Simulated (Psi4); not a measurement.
**OMP2/cc-pVDZ (density fitting for correlation) run of C3H6 (propene)**

What is the vertical ionisation energy of C3H6 (propene) at OMP2/cc-pVDZ (density fitting for correlation)? 

Program for the calculation: Psi4 1.11.

1 further run of the same task is left out (set aside as unsound or not needed).

**1. Starting point**

C3H6: 9 atoms, total charge 0, spin state singlet. SMILES: `C=CC`. The shape is that of a PBE0-D4/def2-TZVP optimisation.

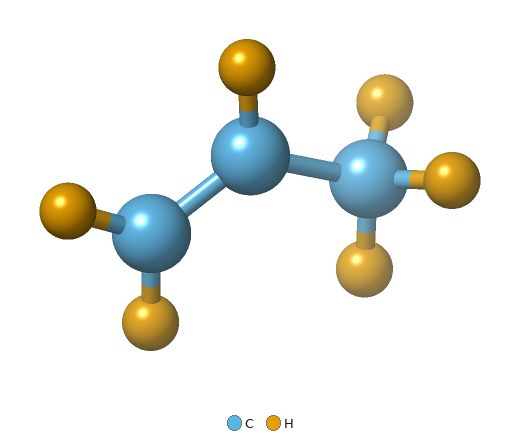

Viewed from a chosen angle; carbon blue, hydrogen amber.

**2. A single-point energy at OMP2/cc-pVDZ (density fitting for correlation)**

job.dat

```
memory 1.6 GB

molecule mol {
  0 1
  C     -2.13425669     1.04709725    -1.09641910
  C      0.29782084     0.50323407    -0.84546347
  C      1.40765699    -1.02725512     1.24041623
  H     -3.52396128     0.38304749     0.25964837
  H     -2.82608542     2.17280710    -2.66111233
  H      1.61949529     1.21225931    -2.25312046
  H      2.38407848    -2.69342665     0.49945461
  H      2.81644782     0.06311685     2.29185984
  H     -0.04138500    -1.66125824     2.56492527
  units au
  symmetry c1
  no_reorient
  no_com
}

set {
  basis cc-pVDZ
  reference rhf
  puream true
  e_convergence 1e-09
  d_convergence 1e-08
  scf_type pk
  num_frozen_docc 3
}

energy_value, wavefunction = energy('omp2', return_wfn=True)
print_variables()
```

Command:

```console
psi4 -n 1 job.dat job.out
```

job.out:

```text
[...]
  Running in c1 symmetry.
[...]
  Nuclear repulsion =   70.998120808223661
[...]
  Multiplicity = 1
[...]
  Nalpha       = 12
  Nbeta        = 12
[...]
    Number of basis functions: 72
[...]
   @RHF iter   1:  -116.99074381504212   -6.30340e-01   5.01794e-03 ADIIS/DIIS
[...]
   @RHF iter  11:  -117.08234690813228   -1.29461e-11   7.45152e-09 DIIS
[...]
    Orbital Energies [Eh]
    ---------------------
    Doubly Occupied:
       1A    -11.235083     2A    -11.227175     3A    -11.221763
       4A     -1.065870     5A     -0.932380     6A     -0.754284
       7A     -0.636982     8A     -0.581005     9A     -0.564979
      10A     -0.520720    11A     -0.487299    12A     -0.357691
[...]
  @RHF Final Energy:  -117.08234690813228
   => Energetics <=
    Nuclear Repulsion Energy =             70.9981208082236606
    One-Electron Energy =                -296.9904727819501886
    Two-Electron Energy =                 108.9100050655942482
    Total Energy =                       -117.0823469081322799
[...]
 Multipole Moments:
 ------------------------------------------------------------------------------------
     Multipole            Electronic (a.u.)      Nuclear  (a.u.)        Total (a.u.)
 ------------------------------------------------------------------------------------
 L = 1.  Multiply by 2.5417464519 to convert [e a0] to [Debye]
 Dipole X            :          2.2730810           -2.1440833            0.1289978
 Dipole Y            :         -2.6678069            2.6150031           -0.0528039
 Dipole Z            :          3.5573164           -3.5071427            0.0501737
 Magnitude           :                                                    0.1481421
[...]
	Warning: cc_lambda option is changed to TRUE
	For this residual convergence, default PCG convergence is:     1.00e-07
[...]
	DF-MP2 Total Energy (a.u.)         :  -117.49913851185453
[...]
	DF-MP2 Total Energy (a.u.)         :  -117.50270841045970
[...]
	DF-OMP2 Total Energy (a.u.)        :  -117.50270841045939
[...]
```

Run time: 13 s. Hardware: 1 thread of Intel Xeon Platinum 8259CL at 2.50GHz (Skylake/Cascade Lake), shared host; peak memory 0.29 GiB.

**3. The doublet cation, same level**

c3h6.xyz

```xyz
9
C3H6
C     -1.129400     0.554100    -0.580200
C      0.157600     0.266300    -0.447400
C      0.744900    -0.543600     0.656400
H     -1.864800     0.202700     0.137400
H     -1.495500     1.149800    -1.408200
H      0.857000     0.641500    -1.192300
H      1.261600    -1.425300     0.264300
H      1.490400     0.033400     1.212800
H     -0.021900    -0.879100     1.357300
```

run.py

```python
import psi4

psi4.set_memory(1600000000)
psi4.set_num_threads(1)
psi4.core.set_output_file('psi4.out', False)

with open('c3h6.xyz') as f:
    atoms = ''.join(f.readlines()[2:])
geom = psi4.geometry('1 2\n' + atoms + 'symmetry c1')

options = {'basis': 'cc-pVDZ', 'reference': 'uhf', 'puream': True, 'e_convergence': 1e-09, 'd_convergence': 1e-08, 'scf_type': 'pk', 'num_frozen_docc': 3, 'maxiter': 100}
psi4.set_options(options)

e_tot, wfn = psi4.energy('omp2', return_wfn=True)
print('E =', round(e_tot, 9))
```

Command:

```console
python run.py
```

psi4.out:

```text
[...]
  Running in c1 symmetry.
[...]
  Nuclear repulsion =   70.998120861376321
[...]
  Multiplicity = 2
[...]
  Nalpha       = 12
  Nbeta        = 11
[...]
    Number of basis functions: 72
[...]
   @UHF iter   1:  -116.70238232388401   -3.41979e-01   3.68253e-03 ADIIS/DIIS
[...]
   @UHF iter  15:  -116.77476039329315   -1.63425e-12   5.41290e-09 DIIS
[...]
   @S^2 Observed:                7.548770459E-01
[...]
    Orbital Energies [Eh]
    ---------------------
    Alpha Occupied:
       1A    -11.568255     2A    -11.553598     3A    -11.452564
       4A     -1.396411     5A     -1.202369     6A     -1.042090
       7A     -0.931758     8A     -0.869054     9A     -0.812871
      10A     -0.771258    11A     -0.749316    12A     -0.697426
    Alpha Virtual:
      13A     -0.132459    14A     -0.012844    15A      0.011719
      16A      0.034075    17A      0.067944    18A      0.081934
      19A      0.093522    20A      0.177500    21A      0.273067
      22A      0.333912    23A      0.360719    24A      0.368205
      25A      0.428182    26A      0.457396    27A      0.498323
[...]
  @UHF Final Energy:  -116.77476039329315
   => Energetics <=
    Nuclear Repulsion Energy =             70.9981208613763215
    One-Electron Energy =                -290.3440089606371544
    Two-Electron Energy =                 102.5711277059676831
    Total Energy =                       -116.7747603932931497
  UHF NO Occupations:
  HONO-2 :   10  A 1.9995101
  HONO-1 :   11  A 1.9988329
[...]
 Multipole Moments:
 ------------------------------------------------------------------------------------
     Multipole            Electronic (a.u.)      Nuclear  (a.u.)        Total (a.u.)
 ------------------------------------------------------------------------------------
 L = 1.  Multiply by 2.5417464519 to convert [e a0] to [Debye]
 Dipole X            :         -0.8883972            0.5462822           -0.3421150
 Dipole Y            :          0.9816025           -0.6666794            0.3149231
 Dipole Z            :         -1.2957413            0.8939091           -0.4018322
 Magnitude           :                                                    0.6145635
[...]
	Warning: cc_lambda option is changed to TRUE
	For this residual convergence, default PCG convergence is:     1.00e-07
[...]
	DF-SCS-MP2 Total Energy (a.u.)     :  -117.14111361802584
	DF-SOS-MP2 Total Energy (a.u.)     :  -117.14296798696364
[...]
	DF-SCS-OMP2 Total Energy (a.u.)    :  -117.14433197439460
	DF-SOS-OMP2 Total Energy (a.u.)    :  -117.11653652262123
	DF-SCS(N)-OMP2 Total Energy (a.u.) :  -116.91571430746487
[...]
	DF-OMP2 Total Energy (a.u.)        :  -117.14199251118299
[...]
```

On the terminal:

```text
E = -117.141992511
```

Run time: 27 s. Hardware: 1 thread of Intel Xeon Platinum 8259CL at 2.50GHz (Skylake/Cascade Lake), shared host; peak memory 0.28 GiB.

**4. What came out**

At OMP2/cc-pVDZ (density fitting for correlation), 3 core orbitals frozen:

```
                                                                  quantity          value
                                                singlet C3H6: total energy  -117.50271 Eh
                         singlet C3H6: HOMO energy (Hartree–Fock orbitals)       -9.73 eV
                         singlet C3H6: LUMO energy (Hartree–Fock orbitals)        4.91 eV
                       singlet C3H6: HOMO–LUMO gap (Hartree–Fock orbitals)       14.64 eV
                 singlet C3H6: correlation energy (3 core orbitals frozen)     -420.4 mEh
                                              doublet cation: total energy  -117.14199 Eh
doublet cation: HOMO energy (Hartree–Fock orbitals) (highest over α and β)      -18.98 eV
 doublet cation: LUMO energy (Hartree–Fock orbitals) (lowest over α and β)       -7.10 eV
               doublet cation: correlation energy (3 core orbitals frozen)     -367.2 mEh
                         doublet cation: ⟨S²⟩ of the reference determinant          0.755
                        vertical ionisation energy (to the doublet cation)       9.816 eV
```

In words: The vertical ionisation energy comes to 9.82 eV (226 kcal/mol).
